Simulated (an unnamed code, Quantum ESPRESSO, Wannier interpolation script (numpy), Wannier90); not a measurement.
# free-standing triangular Ni monolayer, spacing 2.976 A: anomalous Hall and Nernst conductivities from Wannier functions, part 2 of 3

Aim: the intrinsic anomalous Hall and Nernst conductivities of free-standing triangular Ni monolayer, spacing 2.976 A, and how far they are converged.

Quantum ESPRESSO and Wannier90; PBE, plane waves, spinors with spin–orbit coupling; Wannier interpolation.

So far. Step 2 (The state with spin–orbit coupling): The run ends ferromagnetic, in the typed pattern.

### 7. Check of the interpolation

Level of this step: PBE plane-wave DFT on spinors with spin-orbit coupling, PseudoDojo norm-conserving fully relativistic potentials; Wannier interpolation (Wannier90).

Before any sum the model is held against the path.

The input, w.win:

```
(the same file with)
geninterp = true
```

Launch:

```console
$ OMP_NUM_THREADS=1 postw90.x w > geninterp.out
```

Output:

```text
[excerpt: banners, tables of k-points and intermediate centres left out]
                                    SYSTEM
                                    ------
                              Lattice Vectors (Ang)
                    a_1     2.976000   0.000000   0.000000
                    a_2    -1.488000   2.577292   0.000000
                    a_3     0.000000   0.000000  14.000000
                   Unit Cell Volume:     107.38029  (Ang^3)
                        Reciprocal-Space Vectors (Ang^-1)
                    b_1     2.111285   1.218951  -0.000000
                    b_2     0.000000   2.437902   0.000000
                    b_3     0.000000  -0.000000   0.448799
 *----------------------------------------------------------------------------*
 |   Site       Fractional Coordinate          Cartesian Coordinate (Ang)     |
 +----------------------------------------------------------------------------+
 | ni   1   0.00000   0.00000   0.50000   |    0.00000   0.00000   7.00000    |
 *----------------------------------------------------------------------------*
 *-------------------------------- POSTW90 -----------------------------------*
 |  Number of Wannier Functions               :                18             |
 |  Number of electrons per state             :                 1             |
 |  Scissor shift applied to conduction bands :             0.000             |
 |  Number of valence bands                   :       not defined             |
 |  Fermi energy (eV)                         :             0.000             |
 |  Output verbosity (1=low, 5=high)          :                 1             |
 |  Timing Level (1=low, 5=high)              :                 1             |
 |  Optimisation (0=memory, 3=speed)          :                 3             |
[... cut ...]
 *----------------------------------------------------------------------------*
 *----------------------------------------------------------------------------*
 *------------------------Generic Band Interpolation--------------------------*
 |  Compute Properties at given k-points      :                 T             |
 |  Calculate band gradients                  :                 F             |
 |  Write data into a single file             :                 T             |
 *----------------------------------------------------------------------------*
 *---------------------------------- K-MESH ----------------------------------*
 +----------------------------------------------------------------------------+
 |                    Distance to Nearest-Neighbour Shells                    |
 |                    ------------------------------------                    |
 |          Shell             Distance (Ang^-1)          Multiplicity         |
 |          -----             -----------------          ------------         |
 +----------------------------------------------------------------------------+
 | The b-vectors are chosen automatically                                     |
 | The following shells are used:                       1,  2                 |
 +----------------------------------------------------------------------------+
 |                        Shell   # Nearest-Neighbours                        |
 |                        -----   --------------------                        |
 |                          1               2                                 |
 |                          2               6                                 |
 +----------------------------------------------------------------------------+
 | Completeness relation is fully satisfied [Eq. (B1), PRB 56, 12847 (1997)]  |
 +----------------------------------------------------------------------------+
 |                  b_k Vectors (Ang^-1) and Weights (Ang^2)                  |
 |                  ----------------------------------------                  |
 |            No.         b_k(x)      b_k(y)      b_k(z)        w_b           |
 |            ---        --------------------------------     --------        |
 +----------------------------------------------------------------------------+
 |                           b_k Directions (Ang^-1)                          |
 |                           -----------------------                          |
 |            No.           x           y           z                         |
 |            ---        --------------------------------                     |
 +----------------------------------------------------------------------------+
 Reading restart information from file w.chk :
 written on   at 21:22:52 ... done
 *---------------------------------------------------------------------------*
 |                      Generic Band Interpolation routines                  |
 *---------------------------------------------------------------------------*
 |                                All done.                                  |
 *---------------------------------------------------------------------------*
 All done: postw90 exiting
```

The job ended (1 MPI rank of Arm Neoverse V1, shared host).

Wannier model against the run's bands. Electronic bands along the path, in eV, zero at the Fermi level; # counts the bands kept:

```
point     #7     #8     #9    #10   #11   #12   #13   #14
    Γ  -0.92  -0.52  -0.37  -0.36  0.04  0.13  1.65  1.70
    M  -0.70  -0.05   0.00   0.33  2.29  2.29  3.46  3.88
    K  -0.56  -0.47  -0.40   0.03  4.90  5.18  5.30  5.34
    Γ  -0.92  -0.52  -0.37  -0.36  0.04  0.13  1.65  1.70
```

The same for DFT:

```
point     #7     #8     #9    #10   #11   #12   #13   #14
    Γ  -0.92  -0.52  -0.37  -0.36  0.04  0.13  1.65  1.70
    M  -0.70  -0.05   0.00   0.33  2.06  2.07  3.33  3.73
    K  -0.56  -0.47  -0.40   0.02  4.66  4.76  4.80  4.94
    Γ  -0.92  -0.52  -0.37  -0.36  0.04  0.13  1.65  1.70
```

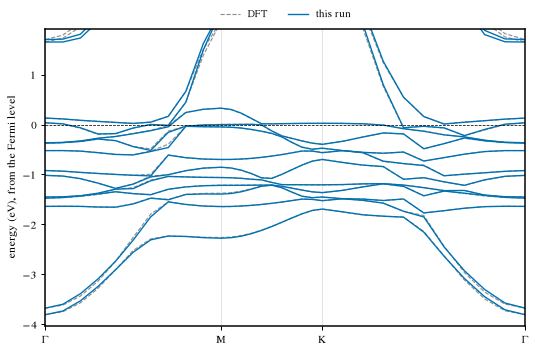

Electronic bands along the path; dashed: DFT.

This step gave:

| Item | Value |
| --- | --- |
| miss along the path near the Fermi energy, r.m.s. | 0.0082 eV |
| miss along the path near the Fermi energy, largest | 0.1042 eV |

### 8. Hall conductivity by postw90

postw90 sums the same curvature point by point at zero temperature, here on a coarse mesh as a check of size and sign.

The input, w.win:

```
(the same file with)
berry = true
berry_task = ahc
berry_kmesh = 60 60 1
berry_curv_adpt_kmesh = 3
berry_curv_adpt_kmesh_thresh = 200
fermi_energy_min = -3.4591
fermi_energy_max = -1.4591
fermi_energy_step = 0.1
```

Launch:

```console
$ OMP_NUM_THREADS=1 mpirun -n 2 postw90.x w > ahc.out
```

Output:

```text
[excerpt: banners, tables of k-points and intermediate centres left out]
                                    SYSTEM
                                    ------
                              Lattice Vectors (Ang)
                    a_1     2.976000   0.000000   0.000000
                    a_2    -1.488000   2.577292   0.000000
                    a_3     0.000000   0.000000  14.000000
                   Unit Cell Volume:     107.38029  (Ang^3)
                        Reciprocal-Space Vectors (Ang^-1)
                    b_1     2.111285   1.218951  -0.000000
                    b_2     0.000000   2.437902   0.000000
                    b_3     0.000000  -0.000000   0.448799
 *----------------------------------------------------------------------------*
 |   Site       Fractional Coordinate          Cartesian Coordinate (Ang)     |
 +----------------------------------------------------------------------------+
 | ni   1   0.00000   0.00000   0.50000   |    0.00000   0.00000   7.00000    |
 *----------------------------------------------------------------------------*
 *-------------------------------- POSTW90 -----------------------------------*
 |  Number of Wannier Functions               :                18             |
 |  Number of electrons per state             :                 1             |
 |  Scissor shift applied to conduction bands :             0.000             |
 |  Number of valence bands                   :       not defined             |
 |  Fermi energy     :      21 steps from   -3.459 to   -1.459 eV             |
 |  Output verbosity (1=low, 5=high)          :                 1             |
 |  Timing Level (1=low, 5=high)              :                 1             |
 |  Optimisation (0=memory, 3=speed)          :                 3             |
[... cut ...]
 ==========    -0.0000     0.0000   141.6427
 Fermi energy (ev):   -2.4591
  Points triggering refinement:   18( 0.50%)
 AHC (S/cm)       x          y          z
 ==========    -0.0000    -0.0000   820.7717
 Fermi energy (ev):   -2.3591
  Points triggering refinement:    6( 0.17%)
 AHC (S/cm)       x          y          z
 ==========     0.0000    -0.0000   291.3432
 Fermi energy (ev):   -2.2591
  Points triggering refinement:    6( 0.17%)
 AHC (S/cm)       x          y          z
 ==========     0.0000    -0.0000   491.1140
 Fermi energy (ev):   -2.1591
  Points triggering refinement:    6( 0.17%)
 AHC (S/cm)       x          y          z
 ==========     0.0000    -0.0000   384.9323
 Fermi energy (ev):   -2.0591
  Points triggering refinement:    0( 0.00%)
 AHC (S/cm)       x          y          z
 ==========     0.0000     0.0000   128.5703
 Fermi energy (ev):   -1.9591
  Points triggering refinement:    0( 0.00%)
 AHC (S/cm)       x          y          z
 ==========     0.0000     0.0000    97.2389
 Fermi energy (ev):   -1.8591
  Points triggering refinement:    0( 0.00%)
 AHC (S/cm)       x          y          z
 ==========     0.0000     0.0000    67.8260
 Fermi energy (ev):   -1.7591
  Points triggering refinement:    0( 0.00%)
 AHC (S/cm)       x          y          z
 ==========     0.0000     0.0000    47.9371
 Fermi energy (ev):   -1.6591
  Points triggering refinement:    0( 0.00%)
 AHC (S/cm)       x          y          z
 ==========     0.0000     0.0000    41.3015
 Fermi energy (ev):   -1.5591
  Points triggering refinement:    0( 0.00%)
 AHC (S/cm)       x          y          z
 ==========     0.0000     0.0000    29.6327
 Fermi energy (ev):   -1.4591
  Points triggering refinement:    0( 0.00%)
 AHC (S/cm)       x          y          z
 ==========     0.0000     0.0000    25.7505
 All done: postw90 exiting
```

T = 0 K, mesh [60, 60, 1]. Anomalous Hall conductivity, xy against shift of the Fermi energy, zero at the Fermi energy typed for the model:

```
shift of the Fermi energy (eV)  anomalous Hall conductivity, xy (e²/h)
                        -1.000                                   -2.22
                        -0.900                                   -1.50
                        -0.800                                   -2.87
                        -0.700                                    -0.7
                        -0.600                                   -0.25
                        -0.500                                   -1.36
                        -0.400                                   -1.72
                        -0.300                                   -1.07
                        -0.200                                   0.027
                        -0.100                                   0.512
                         0.000                                    2.97
                         0.100                                    1.05
                         0.200                                    1.77
                         0.300                                    1.39
                         0.400                                   0.465
                         0.500                                   0.351
                         0.600                                   0.245
                         0.700                                   0.173
                         0.800                                   0.149
                         0.900                                   0.107
                         1.000                                   0.093
```

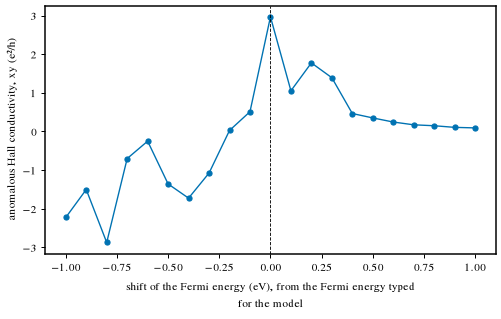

Anomalous Hall conductivity, xy, plotted against shift of the Fermi energy.

The scan is centred on the Fermi energy typed for the model. At zero temperature and on this coarse mesh it is a rough check: at zero shift it gives 2.966 against 2.689 from the script's dense sum.

(Continued in part 3 of 3.)

[Logs and program files are shortened in this print: banners, set-up blocks, solver, clock and traceback lines can be left out without a mark of their own.]

[Logs are printed without paths, hosts, clocks, repeated set-up lines and the standing remarks that a program may print on its own settings, such as how far it seeks lower states.]

[Hosts, paths, dates, database ids (printed as entryN), source tags and the programs' standing remarks are cut or masked in the printed files.]

[Where a cell is said to come from a database of computed structures, the database is the Materials Project.]

[Lattice constants of own cells that a recipe calls measured were typed without a cited source.]

[This study's Quantum ESPRESSO runs used version 7.5.]
